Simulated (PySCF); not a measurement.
## NMR shielding calculation of C5H11Cl

The run: NMR shielding calculation of C5H11Cl. Method and program: GIAO wB97X-D/pcSseg-1 NMR shielding, non-relativistic, IEF-PCM chloroform (PySCF 2.14.0).

The geometry comes from this level: PBE0-D3(BJ)/def2-SVP. Figures and captions count atoms from 1; the log counts them from 0 in places.

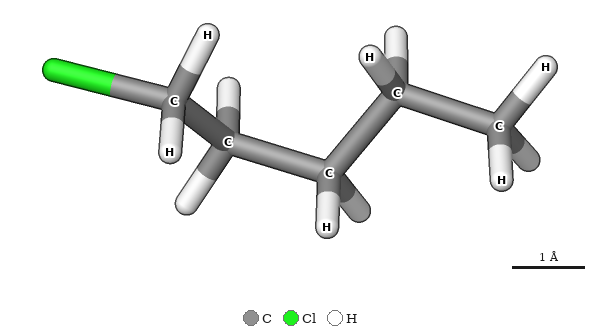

Fig. 1: The structure as given in the input (stick view, seen at a tilt). Bond lengths as drawn: C–C 1.52 to 1.53 Å, C–Cl 1.79 Å and C–H 1.10 to 1.11 Å.

### Input file
```
{"job": {"xc": "wB97X-D", "basis": "pcSseg-1", "solvent": "chloroform", "kind": "nmr", "pop": false}, "charge": 0, "multiplicity": 1}
C     -2.428558     0.382845     0.098659
C     -1.072262    -0.300976     0.030655
C      0.008812     0.580895    -0.584577
C      1.367156    -0.092162    -0.762516
C      2.030895    -0.458370     0.549283
Cl     3.648806    -1.178703     0.286850
H     -3.191618    -0.271781     0.545828
H     -2.382324     1.302082     0.704470
H     -2.781753     0.669073    -0.905019
H     -0.773027    -0.613297     1.045903
H     -1.153971    -1.232520    -0.557161
H     -0.336510     0.927977    -1.573488
H      0.127356     1.495055     0.025410
H      1.261856    -1.003460    -1.375011
H      2.044063     0.577242    -1.316884
H      1.449860    -1.198576     1.116083
H      2.174220     0.426706     1.186037
```

The first line tells a small driver script what to run in PySCF; the rest is the geometry in Å.

Hardware: 1 CPU thread, shared host.

Launched with:
```bash
OMP_NUM_THREADS=1 python <driver script> task.json out
```

### The program's output
```
coarse grid: 13880 points
cycle   1  E = -657.1846698692  dE =  5.315e-01  |g| = 3.028e-01  |ddm| = 3.362e+00
cycle   2  E = -657.1998384658  dE = -1.517e-02  |g| = 2.357e-01  |ddm| = 5.099e-01
cycle   3  E = -657.2123286773  dE = -1.249e-02  |g| = 2.701e-02  |ddm| = 1.938e-01
cycle   4  E = -657.2125343670  dE = -2.057e-04  |g| = 1.101e-02  |ddm| = 3.909e-02
cycle   5  E = -657.2125650645  dE = -3.070e-05  |g| = 2.248e-03  |ddm| = 1.269e-02
cycle   6  E = -657.2125668191  dE = -1.755e-06  |g| = 6.954e-04  |ddm| = 4.219e-03
final grid: 126880 points
cycle   7  E = -657.2573301998  dE = -2.101e-04  |g| = 5.843e-03  |ddm| = 4.324e-02
cycle   8  E = -657.2573352248  dE = -5.025e-06  |g| = 4.787e-03  |ddm| = 1.173e-02
cycle   9  E = -657.2573404200  dE = -5.195e-06  |g| = 4.121e-04  |ddm| = 3.982e-03
cycle  10  E = -657.2573404848  dE = -6.484e-08  |g| = 2.182e-04  |ddm| = 1.102e-03
cycle  11  E = -657.2573404978  dE = -1.297e-08  |g| = 4.681e-05  |ddm| = 2.734e-04
cycle  12  E = -657.2573404987  dE = -8.399e-10  |g| = 1.310e-05  |ddm| = 1.064e-04
```

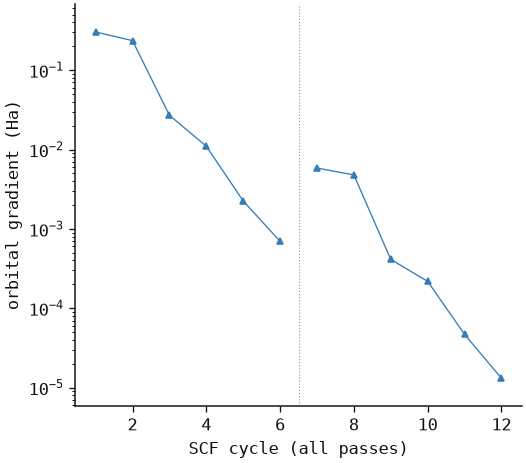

Fig. 2: Convergence of the self-consistent field: orbital gradient against the SCF cycle. The dotted line marks the change from a coarse to the final integration grid. The first 6 cycles use a coarse grid, the final grid takes over at cycle 7, and the field converges after 12 cycles in all.

```
converged SCF energy = -657.2573404987

GIAO shielding tensors (ppm)
atom      isotropic    diamagn.    paramagn.     s11        s22        s33       span
  0 C      168.392     244.861     -76.468    156.986    161.886    186.305     29.319
  1 C      160.991     248.568     -87.577    147.498    164.792    170.682     23.183
  2 C      153.203     248.604     -95.401    138.941    150.449    170.219     31.278
  3 C      148.737     246.838     -98.102    129.421    144.767    172.022     42.601
  4 C      134.854     246.120    -111.266    101.728    132.307    170.526     68.798
  5 Cl     875.357    1144.627    -269.270    709.843    816.165   1100.062    390.219
  6 H       30.179      27.652       2.526     25.522     27.448     37.567     12.045
  7 H       30.542      29.119       1.422     26.268     28.796     36.561     10.292
  8 H       30.496      28.661       1.835     26.327     28.536     36.624     10.297
  9 H       30.150      32.751      -2.601     24.145     31.836     34.470     10.326
 10 H       30.410      31.951      -1.541     25.317     30.706     35.208      9.892
 11 H       30.056      31.937      -1.881     24.821     29.992     35.354     10.534
 12 H       30.287      32.634      -2.347     25.843     30.546     34.472      8.629
 13 H       29.831      30.705      -0.874     25.530     30.552     33.412      7.882
 14 H       29.666      29.905      -0.238     24.358     30.261     34.379     10.021
 15 H       27.799      29.610      -1.810     20.759     28.947     33.691     12.932
 16 H       28.138      29.034      -0.896     21.878     29.376     33.161     11.283
```

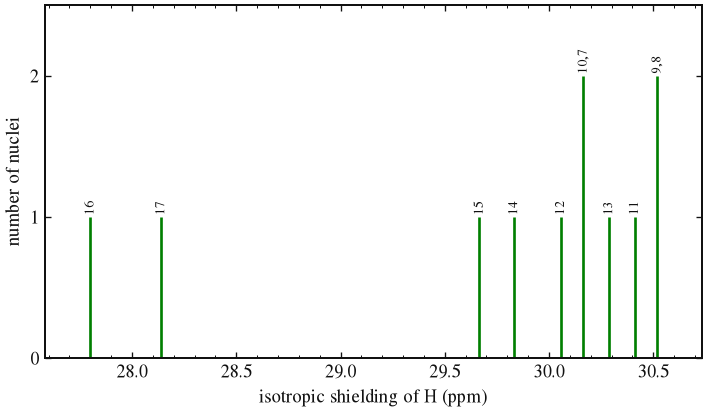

Fig. 3: Isotropic shieldings of the hydrogen nuclei in this fixed geometry, labelled by atom number; shielding grows to the right, so chemical shift grows to the left. The least shielded is H16 (27.8 ppm), the most shielded H8 (30.5 ppm).

### Key numbers

```csv
quantity,value
outcome,converged
total energy,−657.257340 hartree
HOMO,−10.30 eV
LUMO,2.70 eV
dipole moment,2.82 D
"isotropic shielding, C",134.9 to 168.4 ppm
"isotropic shielding, Cl",875.4 ppm
"isotropic shielding, H",27.8 to 30.5 ppm
wall time,22 s
peak memory,1.1 GiB
```

Hardware: one thread of Arm Neoverse V1. The machine was shared with other jobs.
